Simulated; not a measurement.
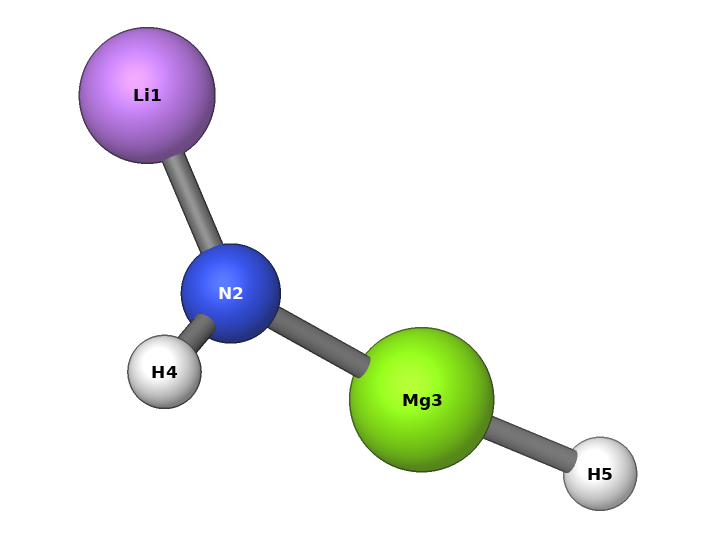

The atoms are numbered. The geometry was computed by an optimisation with PBE0-D4/def2-TZVP. No frequency run is at hand to confirm it as a minimum.

### How are the neighbours of atom 2 arranged?

N2 has 3 neighbours (Li1 at 1.74, Mg3 at 1.89, H4 at 1.02 Å); the arrangement is trigonal planar.

### Describe the coordination of atom 3.

Mg3 has 2 neighbours (N2 at 1.89, H5 at 1.72 Å); the arrangement is linear.

Timing: the PBE0-D4/def2-TZVP run behind this (5 atoms in its input) took 6.5 s of wall time on 2 threads of Arm Neoverse V1. The host was shared with other jobs. The program was a development build.
